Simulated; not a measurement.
# Infrared and Raman lines of TlCl

TlCl, hexagonal, space group P6₃/mmc (No. 194), with a = 5.348 Å and c = 6.305 Å. Zone-centre modes computed with PBEsol by linear response (a plane-wave cutoff of 420 eV and 6 × 6 × 4 k-points), at the computed lattice constants. Each line is drawn with a width of 4 cm⁻¹, chosen for the plot; the lines are those of transverse modes, and the longitudinal ones of polar modes lie higher.

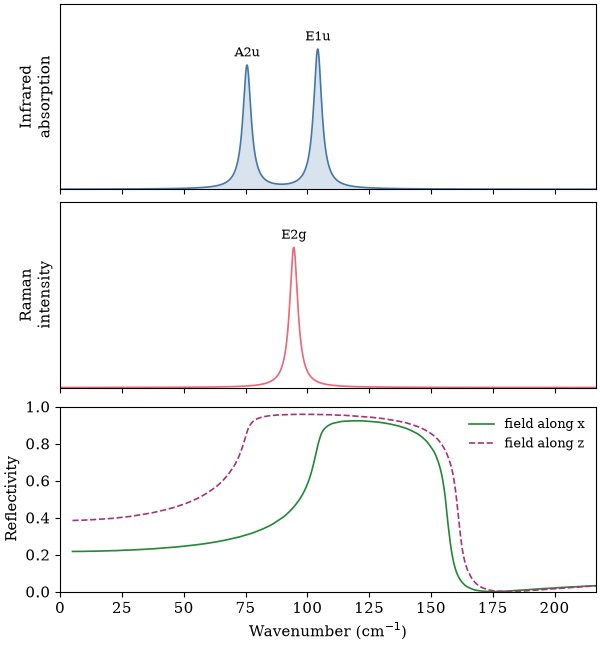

Of the 12 modes at the zone centre three are acoustic. The other 9 lie at six frequencies. In the infrared spectrum the E1u mode at 104.2 cm⁻¹ is the strongest. Only the E2g mode at 94.5 cm⁻¹ shows in the Raman spectrum. The crystal has a centre of inversion, so no mode shows in both spectra. The modes at 21, 33 and 58 cm⁻¹ have next to no strength in either spectrum. With the field along x more than 80 % of the light is reflected from about 105 to 150 cm⁻¹: the reststrahlen band. The reflectivity treats each mode as an oscillator whose damping is assumed to be 2 % of its frequency.

```
frequency (cm⁻¹)  modes  infrared (strongest = 100)  Raman (strongest = 100)
            20.6      2                           0                        0
            32.8      1                           0                        0
            58.3      1                           0                        0
            75.6      1                          89                        0
            94.5      2                           0                      100
           104.2      2                         100                        0
```

The structure was drawn up for calculations; no measured crystal of this kind stands behind it. Its layers are held together partly by dispersion forces, which PBEsol leaves out, so spacings and soft modes between them are uncertain.

The run (DFPT phonons and Raman tensors, PBEsol, TlCl, 4 atoms, k-mesh 6×6×4, cutoff 420 eV) took 4.1 min on 4 threads of Arm Neoverse V2, shared host.
